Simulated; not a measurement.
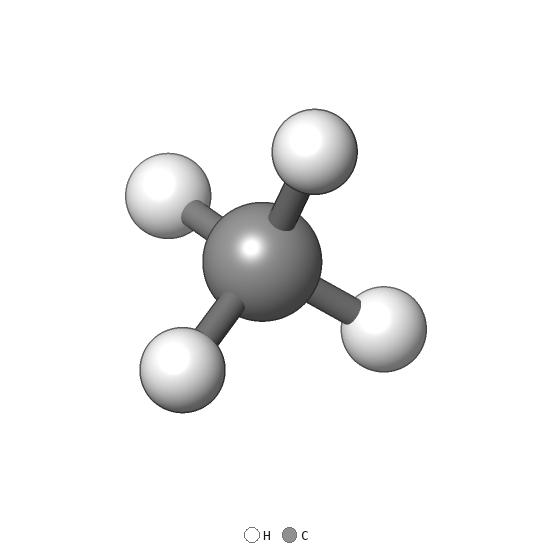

The picture shows a molecular structure as a ball-and-stick model.

Describe the molecule.

Formula CH₄. This geometry has Td symmetry. Coordination: 1 C tetrahedral.

More results for the same structure follow; atom numbers are the same in all pictures, views and colours differ. The computed structure is the end point of a PBE0-D4/def2-TZVP optimisation.

**Vibrations**

Harmonic vibrations computed with RKS PBE0-D4/def2-TZVP at a stationary point of the same level.

List the wavenumbers.

9 modes: 1326, 1326, 1326, 1551, 1551, 3047, 3168, 3168, 3168 cm⁻¹.

**Charges**

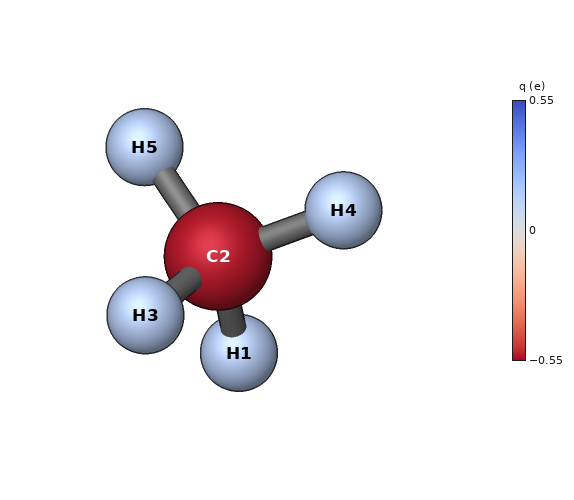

Atoms are coloured by their Mulliken charges. Level of theory: RKS PBE0-D4/def2-TZVP.

Give the Mulliken charges atom by atom.

```csv
atom,value (e)
H1,0.13
C2,−0.53
H3,0.13
H4,0.13
H5,0.13
```

**Thermal motion**

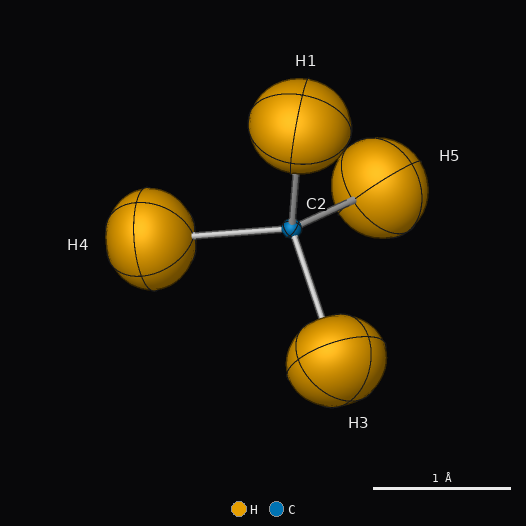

Displacement ellipsoids at the 50 % level, enlarged 3 times, from the internal vibrations of the free molecule (harmonic, no overall translation or rotation; no half-axis is drawn under 0.075 Å). Vibrations computed with RKS PBE0-D4/def2-TZVP. Temperature: 0 K (zero-point motion alone).

Which atom has the largest mean-square displacement?

H1, H3, H4, H5, with U_eq = 0.0061 Å².

List U_eq and the three principal root-mean-square amplitudes for each kind of atom.

```tsv
atom	U_eq (Å²)	rms amplitudes (Å)
H1, H3, H4, H5	0.0061	0.071, 0.081, 0.081
C2	0.00021	0.014, 0.014, 0.014
```

Mulliken values depend strongly on the basis set and can even reverse the polarity of a bond.

Wall-clock times with 5 atoms in the input: PBE0-D4/def2-TZVP relaxation, 1.6 s; PBE0-D4/def2-TZVP vibrational analysis, 3.9 s. They ran on 4 threads of Intel Xeon at 2.5 GHz. Launch command: `dft run in.yaml --threads 4 --pin off --events-out ev --progress --plain --max-ram 9574MiB`. This isn't a like-for-like benchmark. The hosts were shared with other jobs. The program was a development build.
